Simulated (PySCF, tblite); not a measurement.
# C₅H₁₂GeN₂: geometry, infrared bands and NMR shifts

What infrared bands and NMR shifts should C₅H₁₂GeN₂ (`C=C[C@@H]1C[NH][GeH2][CH2]N1`) show?

Computed with tblite 0.8.0 and PySCF 2.14.0, with density-fitted response routines of our own, on a single molecule in the gas phase. Atoms count from 0, in the outputs and in this text.

## 1. Starting geometry

20 atoms, charge 0, multiplicity 1; geometry from: force field or distance geometry start.

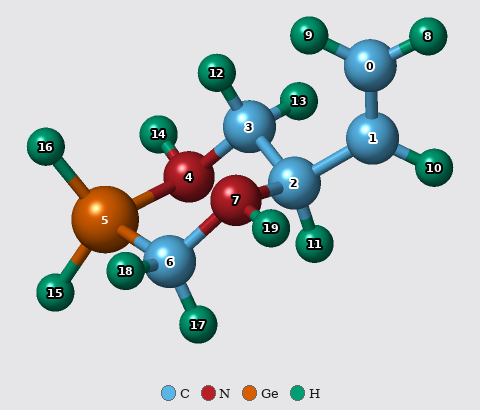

As it starts; carbon blue, nitrogen red, germanium orange, hydrogen teal, atoms numbered.

## 2. Optimising the geometry with GFN2-xTB

What the job is given:

```
{"job": {"kind": "relax", "xc": "GFN2-xTB", "basis": "xTB"}, "charge": 0, "multiplicity": 1}
C      2.672800     0.897200    -0.539400
C      2.133600    -0.300400    -0.301000
C      0.674200    -0.506500    -0.006800
C     -0.165900    -0.136700    -1.278400
N     -1.525400    -0.691200    -1.196300
Ge    -2.393400     0.038500     0.277400
C     -1.048200    -0.076700     1.673600
N      0.263500     0.329700     1.150100
H      3.732600     0.995900    -0.728800
H      2.039400     1.789600    -0.544100
H      2.791200    -1.172500    -0.281200
H      0.515200    -1.586600     0.222700
H     -0.203300     0.961900    -1.399500
H      0.335200    -0.576600    -2.169900
H     -2.048000    -0.353400    -2.047400
H     -3.650400    -0.786500     0.655300
H     -2.733100     1.528200     0.009100
H     -1.010200    -1.128200     2.061800
H     -1.339700     0.599900     2.514200
H      0.954800     0.185000     1.925600
```

Run with:

```
$ OMP_NUM_THREADS=1 python probes_run.py task.json out
```

This one command runs all jobs of the session in turn.

The program printed:

```text
step      E/eV     max force
  0    -667.54607    1.288
  1    -667.64132    0.626
  2    -667.68024    0.746
  3    -667.71428    0.506
  4    -667.74459    0.331
  5    -667.76307    0.308
  6    -667.77906    0.412
  7    -667.79470    0.426
  8    -667.80653    0.247
  9    -667.81505    0.176
 10    -667.82171    0.182
 11    -667.82692    0.211
 12    -667.83147    0.214
 13    -667.83579    0.223
 14    -667.83962    0.158
 15    -667.84252    0.127
 16    -667.84462    0.120
 17    -667.84647    0.117
 18    -667.84830    0.119
 19    -667.84991    0.128
 20    -667.85117    0.080
 21    -667.85218    0.084
 22    -667.85315    0.080
 23    -667.85411    0.112
 24    -667.85502    0.094
 25    -667.85594    0.069
 26    -667.85701    0.083
 27    -667.85824    0.107
 28    -667.85958    0.125
 29    -667.86101    0.098
 30    -667.86269    0.102
 31    -667.86466    0.117
 32    -667.86658    0.145
 33    -667.86804    0.108
 34    -667.86908    0.071
 35    -667.86991    0.068
 36    -667.87062    0.066
 37    -667.87122    0.058
 38    -667.87174    0.048
 39    -667.87227    0.068
 40    -667.87285    0.073
 41    -667.87340    0.060
 42    -667.87384    0.041
 43    -667.87421    0.045
 44    -667.87462    0.055
 45    -667.87511    0.049
 46    -667.87568    0.063
 47    -667.87628    0.067
 48    -667.87696    0.068
 49    -667.87784    0.081
 50    -667.87899    0.090
 51    -667.88028    0.080
 52    -667.88148    0.070
 53    -667.88250    0.094
 54    -667.88354    0.079
 55    -667.88461    0.087
 56    -667.88559    0.061
 57    -667.88619    0.047
 58    -667.88675    0.052
 59    -667.88757    0.057
 60    -667.88834    0.059
 61    -667.88891    0.044
 62    -667.88932    0.050
 63    -667.88971    0.049
 64    -667.89009    0.047
 65    -667.89048    0.044
 66    -667.89071    0.038
 67    -667.89103    0.033
 68    -667.89130    0.031
 69    -667.89154    0.036
 70    -667.89178    0.049
 71    -667.89212    0.061
 72    -667.89258    0.063
 73    -667.89308    0.056
 74    -667.89352    0.048
 75    -667.89387    0.051
 76    -667.89423    0.059
 77    -667.89453    0.052
 78    -667.89490    0.063
 79    -667.89514    0.032
 80    -667.89532    0.024
 81    -667.89540    0.024
 82    -667.89559    0.026
 83    -667.89571    0.025
 84    -667.89582    0.018
 85    -667.89588    0.017
 86    -667.89592    0.018
 87    -667.89597    0.019
 88    -667.89603    0.018
 89    -667.89608    0.013
 90    -667.89612    0.011
 91    -667.89616    0.012
 92    -667.89620    0.014
 93    -667.89625    0.013
 94    -667.89629    0.013
 95    -667.89632    0.011
 96    -667.89635    0.009
```

Relaxation path: (not every step is listed)

```
step  energy from step 0 (eV)  largest force (eV/Å)
   0                   0.0000                1.2880
   1                  -0.0952                0.6265
   2                  -0.1342                0.7460
   3                  -0.1682                0.5056
   4                  -0.1985                0.3309
   5                  -0.2170                0.3079
   6                  -0.2330                0.4124
   7                  -0.2486                0.4264
   8                  -0.2605                0.2475
  16                  -0.2985                0.1197
  24                  -0.3089                0.0939
  32                  -0.3205                0.1451
  40                  -0.3268                0.0728
  48                  -0.3309                0.0676
  56                  -0.3395                0.0611
  64                  -0.3440                0.0467
  72                  -0.3465                0.0633
  80                  -0.3492                0.0244
  88                  -0.3500                0.0176
  91                  -0.3501                0.0120
  92                  -0.3501                0.0137
  93                  -0.3502                0.0130
  94                  -0.3502                0.0130
  95                  -0.3502                0.0110
  96                  -0.3503                0.0091
```

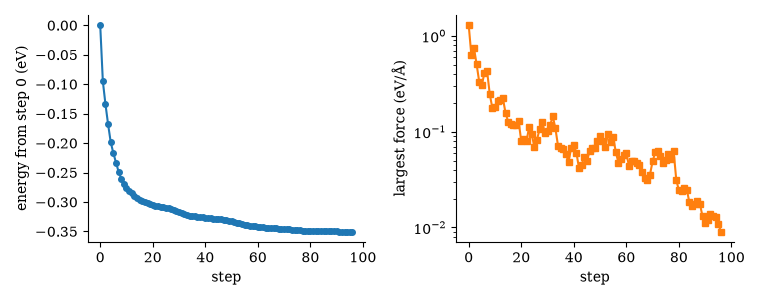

Energy and force, step by step.

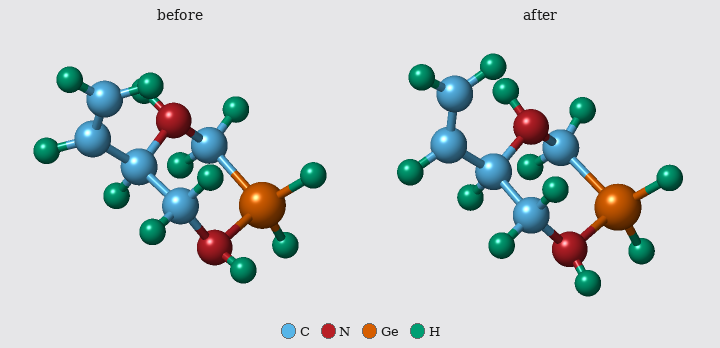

Before and after, at one scale.

Distances of close pairs at the start and the end, largest changes first:

```
   bond  before (Å)  after (Å)  change (Å)
Ge5–H15       1.550      1.506      -0.045
 N4–H14       1.054      1.012      -0.043
 N4–Ge5       1.859      1.821      -0.038
 Ge5–C6       1.942      1.978      +0.036
Ge5–H16       1.551      1.518      -0.033
 N7–H19       1.049      1.017      -0.032
  C2–C3       1.568      1.537      -0.031
  C2–N7       1.485      1.455      -0.030
```

The next job starts from the end point, and lists it.

## 3. Infrared spectrum with GFN2-xTB

What the job is given:

```
{"job": {"kind": "ir", "xc": "GFN2-xTB", "basis": "xTB"}, "charge": 0, "multiplicity": 1}
C      2.732248     0.897930    -0.236849
C      2.086065    -0.238562    -0.418716
C      0.647027    -0.473962    -0.057019
C     -0.196756    -0.257083    -1.323816
N     -1.576560    -0.663722    -1.103082
Ge    -2.429064     0.105559     0.310494
C     -0.998372    -0.050047     1.667249
N      0.202533     0.421039     1.000795
H      3.759848     1.021100    -0.534289
H      2.256526     1.751222     0.215352
H      2.576826    -1.078373    -0.892913
H      0.519142    -1.530791     0.245824
H     -0.099729     0.800068    -1.606240
H      0.224760    -0.865042    -2.131608
H     -2.076147    -0.698166    -1.982215
H     -3.682149    -0.704929     0.510706
H     -2.819868     1.556983     0.096625
H     -0.901925    -1.088793     2.023965
H     -1.184226     0.583746     2.535130
H      0.954672     0.522504     1.677571
```

The program printed:

```text
mode    cm-1     km/mol
  1      63.9      0.04
  2      90.9      0.30
  3     162.6      5.61
  4     198.6      1.74
  5     210.9      0.60
  6     245.2      1.82
  7     365.2      4.39
  8     374.0      1.47
  9     410.9      8.69
 10     470.6    114.40
 11     512.4     75.89
 12     571.1     48.29
 13     583.0     32.35
 14     607.9     33.14
 15     630.1     41.10
 16     656.9     21.31
 17     681.4    173.18
 18     783.8     99.70
 19     810.6    225.32
 20     856.6     25.82
 21     895.1     16.08
 22     909.8      4.83
 23     987.2      9.30
 24     994.7      3.48
 25    1025.1     12.95
 26    1062.9      1.45
 27    1095.2     44.02
 28    1109.1     12.66
 29    1155.9     29.30
 30    1197.8     18.33
 31    1205.8     21.69
 32    1229.6     26.09
 33    1246.5     34.97
 34    1275.7      9.36
 35    1303.8     11.54
 36    1343.6     17.79
 37    1354.9      3.33
 38    1389.8      9.49
 39    1405.8      0.42
 40    1449.4      0.33
 41    1479.8      0.69
 42    1712.3     12.16
 43    1848.5    380.55
 44    1968.3    526.38
 45    2777.8     62.14
 46    2798.3     98.60
 47    2867.0     75.53
 48    2928.5     68.75
 49    2968.5     46.82
 50    3055.7     40.62
 51    3106.8     18.92
 52    3133.8     46.21
 53    3326.4     21.16
 54    3384.9     11.01
```

Which atoms move in the most intense modes:

```
cm⁻¹  km/mol                                  atoms
 471   114.4  N7 15 %, H15 15 %, H14 13 %, H16 12 %
 512    75.9   N4 33 %, H14 17 %, C3 14 %, Ge5 11 %
 681   173.2            N4 25 %, H14 23 %, H15 21 %
 784    99.7            H18 26 %, C6 25 %, H17 18 %
 811   225.3                     H15 53 %, H16 41 %
1848   380.6                               H16 93 %
1968   526.4                               H15 93 %
2798    98.6                               H17 92 %
```

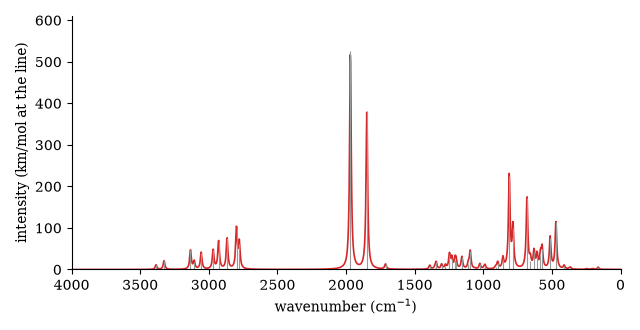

The infrared spectrum from these modes, unscaled. Lines are broadened to a width of 14 cm⁻¹ (Lorentzian).

## 4. Shielding tensors: PBE0/pcSseg-1

Same as in step 3 but for these lines:

```diff
@@ -1,2 +1,2 @@
-{"job": {"kind": "ir", "xc": "GFN2-xTB", "basis": "xTB"}, "charge": 0, "multiplicity": 1}
+{"job": {"kind": "nmr", "xc": "PBE0", "basis": "pcSseg-1"}, "charge": 0, "multiplicity": 1}
 C      2.732248     0.897930    -0.236849
```

With the program's defaults for keys left out, this is: GIAO PBE0/pcSseg-1 NMR shielding, non-relativistic, gas phase.

The program printed:

```text
coarse grid: 73224 points
cycle   1  E = -2383.2447794754  dE =  3.309e-01  |g| = 9.537e-01  |ddm| = 4.132e+00
cycle   2  E = -2383.1926150798  dE =  5.216e-02  |g| = 1.041e+00  |ddm| = 1.237e+00
cycle   3  E = -2383.3327917905  dE = -1.402e-01  |g| = 1.537e-01  |ddm| = 8.278e-01
cycle   4  E = -2383.3371507273  dE = -4.359e-03  |g| = 5.983e-02  |ddm| = 1.704e-01
cycle   5  E = -2383.3378075155  dE = -6.568e-04  |g| = 7.179e-03  |ddm| = 5.632e-02
cycle   6  E = -2383.3378172823  dE = -9.767e-06  |g| = 2.628e-03  |ddm| = 1.013e-02
final grid: 155528 points
cycle   7  E = -2383.3378240773  dE =  1.252e-06  |g| = 3.623e-03  |ddm| = 6.535e-03
cycle   8  E = -2383.3378209770  dE =  3.100e-06  |g| = 5.223e-03  |ddm| = 8.486e-03
cycle   9  E = -2383.3378270602  dE = -6.083e-06  |g| = 2.714e-04  |ddm| = 5.040e-03
cycle  10  E = -2383.3378270778  dE = -1.757e-08  |g| = 4.678e-05  |ddm| = 2.748e-04
cycle  11  E = -2383.3378270781  dE = -3.447e-10  |g| = 7.105e-06  |ddm| = 4.245e-05
converged SCF energy = -2383.3378270781

GIAO shielding tensors (ppm)
atom      isotropic    diamagn.    paramagn.     s11        s22        s33       span
  0 C       66.834     255.107    -188.272    -48.330     74.082    174.751    223.081
  1 C       36.264     255.770    -219.506    -86.879     43.569    152.101    238.980
  2 C      119.385     246.648    -127.263    103.649    122.689    131.816     28.168
  3 C      127.794     245.632    -117.838    108.179    128.618    146.586     38.408
  4 N      242.384     321.604     -79.220    203.788    230.955    292.407     88.619
  5 Ge    1444.697    2753.986   -1309.289   1334.212   1468.883   1530.996    196.784
  6 C      145.929     247.542    -101.613    122.737    137.768    177.283     54.546
  7 N      209.418     320.336    -110.917    179.939    193.270    255.046     75.107
  8 H       26.375      28.063      -1.687     23.881     25.389     29.856      5.975
  9 H       26.077      32.988      -6.911     22.457     24.023     31.751      9.294
 10 H       25.186      30.908      -5.722     23.529     24.071     27.959      4.430
 11 H       28.434      32.620      -4.186     25.808     26.314     33.179      7.371
 12 H       28.802      31.698      -2.896     24.372     27.980     34.053      9.681
 13 H       28.541      31.290      -2.749     22.910     28.855     33.859     10.950
 14 H       31.547      31.154       0.393     21.378     28.961     44.303     22.925
 15 H       27.360      28.088      -0.727     20.441     22.076     39.564     19.124
 16 H       26.833      28.404      -1.570     20.505     21.263     38.733     18.228
 17 H       28.731      29.719      -0.988     23.220     27.710     35.263     12.042
 18 H       28.741      29.200      -0.459     24.308     26.938     34.976     10.667
 19 H       30.562      35.075      -4.513     20.386     31.229     40.071     19.684
```

It took 3 min on 1 thread of AMD EPYC, shared host; peak memory 1.1 GiB.

The references, computed at this level on geometries of the same kind, shield at (ppm): 1H TMS 31.72, 13C TMS 186.9, 15N NH3 267.7, 73Ge GeMe4 1331. Their shielding less the atom's gives the shift. The references are single molecules in the gas phase, so shifts against H2O, NH3, PH3, H3PO4 or CFCl3 are not on the usual liquid scales and can be off by tens of ppm.

```
atoms                                                   environment  σ (ppm)  δ (ppm)
   C1                                                     alkene CH     36.3    150.7
   C0                                          terminal =CH2 carbon     66.8    120.1
   C2                                    allylic sp3 CH bonded to N    119.4     67.5
   C3                                           sp3 CH2 bonded to N    127.8     59.1
   C6                                    sp3 CH2 bonded to Ge and N    145.9     41.0
  H10                                      hydrogen on an alkene CH    25.19     6.53
   H9                            hydrogen on a terminal =CH2 carbon    26.08     5.64
   H8                            hydrogen on a terminal =CH2 carbon    26.38     5.34
  H16  hydrogen on a germanium bonded to C, N, in a 6-membered ring    26.83     4.88
  H15  hydrogen on a germanium bonded to C, N, in a 6-membered ring    27.36     4.36
  H11                     hydrogen on an allylic sp3 CH bonded to N    28.43     3.28
  H13                            hydrogen on an sp3 CH2 bonded to N    28.54     3.18
  H17                     hydrogen on an sp3 CH2 bonded to Ge and N    28.73     2.99
  H18                     hydrogen on an sp3 CH2 bonded to Ge and N    28.74     2.98
  H12                            hydrogen on an sp3 CH2 bonded to N    28.80     2.92
  H19                                 hydrogen on an amine nitrogen    30.56     1.15
  H14  hydrogen on a nitrogen bonded to C, Ge, in a 6-membered ring    31.55     0.17
   N7                                                amine nitrogen    209.4     58.3
   N4             nitrogen bonded to C, Ge, H, in a 6-membered ring    242.4     25.3
  Ge5           germanium bonded to C, N, 2 H, in a 6-membered ring     1445     -114
```

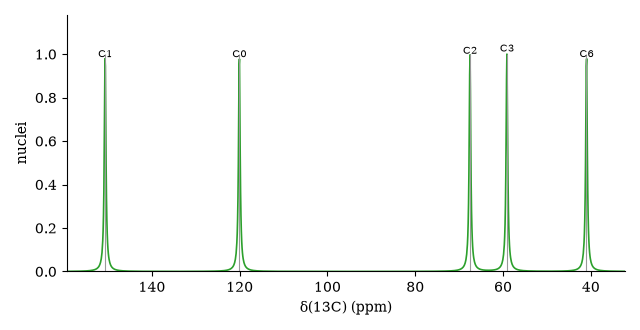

13C lines at the computed shifts, without couplings. Lines are broadened to a width of 0.44 ppm (Lorentzian).

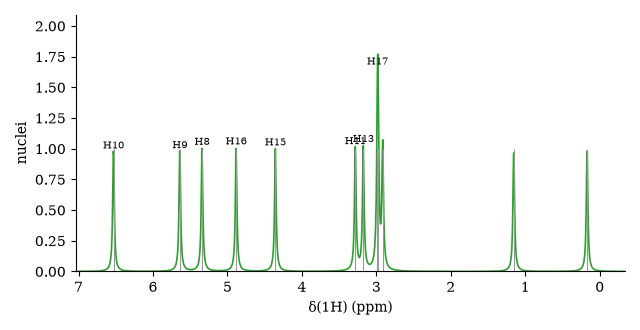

1H lines at the computed shifts, without couplings. Lines are broadened to a width of 0.03 ppm (Lorentzian).

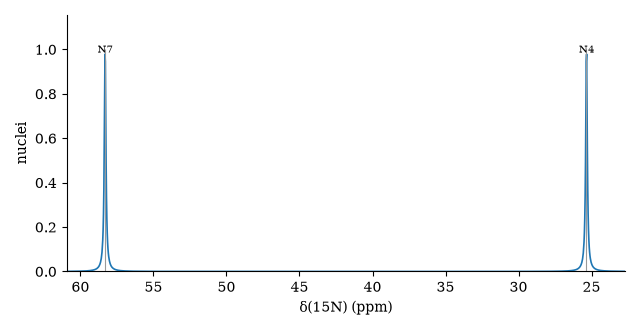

15N lines at the computed shifts, without couplings. Lines are broadened to a width of 0.13 ppm (Lorentzian).

The run also stored atomic charges by several schemes (e):

```
atoms  Mulliken    IAO  Hirshfeld  ESP fit
   C0     -0.13  -0.33      -0.10    -0.33
   C1     -0.22  -0.14      -0.04    -0.39
   C2     -0.06  -0.01       0.01     0.37
   C3      0.08  -0.14      -0.04    -0.10
   N4     -0.71  -0.65      -0.26    -0.75
  Ge5      0.63   0.75       0.36     0.49
   C6     -0.30  -0.40      -0.11    -0.30
   N7     -0.48  -0.42      -0.16    -0.56
```

IAO charges:

C0 -0.33; C1 -0.14; C2 -0.01; C3 -0.14; N4 -0.65; Ge5 0.75; C6 -0.40; N7 -0.42; H8 0.15; H9 0.15; H10 0.15; H11 0.11; H12 0.12; H13 0.13; H14 0.25; H15 -0.11; H16 -0.13; H17 0.11; H18 0.15; H19 0.24

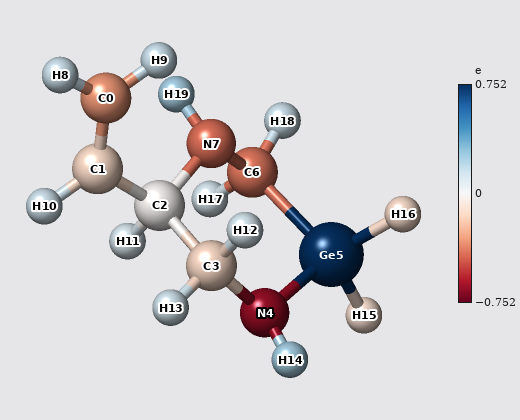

IAO charges, as colours on the atoms.

Mayer bond orders: C0–C1 1.97, C1–C2 1.07, C2–C3 0.98, C3–N4 0.98, N4–Ge5 0.90, Ge5–C6 0.92, C6–N7 0.98, N7–C2 0.97.

Ring of atoms C2, C3, N4, Ge5, C6, N7: NICS(0) -2.3, NICS(1) -1.5, NICS(1)zz 4.6 ppm (means of both faces).

The fields below are evaluated on a grid from the run's orbitals.

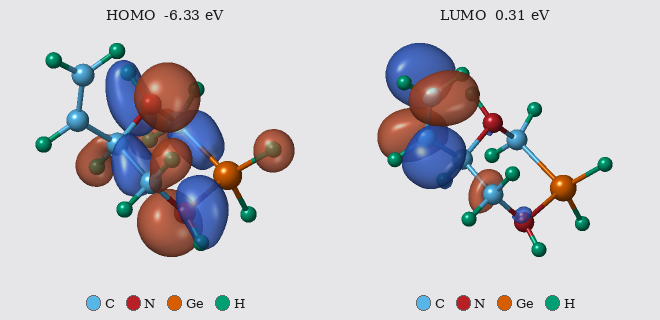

PBE0/pcSseg-1 orbitals near the gap, drawn at the value that encloses 70 % of each; the two colours are the two signs.

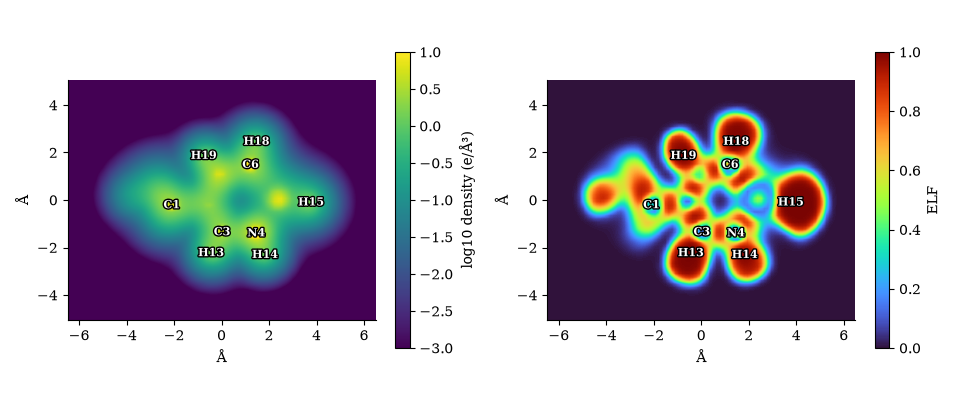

Density (left) and ELF (right) in a plane through or near 9 of the atoms.

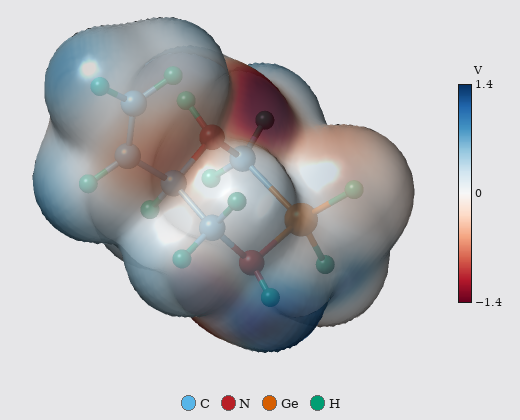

Electrostatic potential on the surface of density 0.002 e/bohr³; red is low, blue high. It runs from -1.40 V near N4 to 1.22 V near H14.

## 5. Summary of results

| quantity | value |
| --- | --- |
| strongest single infrared mode (GFN2-xTB) | 1968 cm⁻¹, 526 km/mol |
| zero-point energy (GFN2-xTB) | 100.5 kcal/mol |
| 13C shifts against TMS (PBE0/pcSseg-1) | 150.7, 120.1, 67.5, 59.1, 41.0 ppm |
| 1H shifts against TMS (PBE0/pcSseg-1) | 6.53, 5.64, 5.34, 4.88, 4.36, 3.28, 3.18, 2.99, 2.98, 2.92, 1.15, 0.17 ppm |
| 15N shifts against NH3 (PBE0/pcSseg-1) | 58.3, 25.3 ppm |
| 73Ge shifts against GeMe4 (PBE0/pcSseg-1) | -114 ppm |
| surface potential, least and greatest | -1.40 V and 1.22 V |

Relaxing lowered the energy by 0.350 eV in 96 steps; the close pair that moved most is Ge5–H15, from 1.550 to 1.506 Å. All 54 modes are real, so the xTB geometry is a minimum. The strongest single mode, at 1968 cm⁻¹, moves mainly H15. GFN2-xTB is a fitted tight-binding method: band positions and strengths are rough. Its intensities can rank the bands wrongly. The most deshielded carbon is C1 (alkene CH), at 150.7 ppm: the olefinic region. The most deshielded hydrogen is H10 (hydrogen on an alkene CH), at 6.53 ppm: olefinic region. At PBE0/pcSseg-1: Shielding is most anisotropic at C1 (span 239 ppm, paramagnetic term -220 ppm). Spin-orbit coupling is left out, which matters for shieldings and couplings at and beside the heavy atoms.
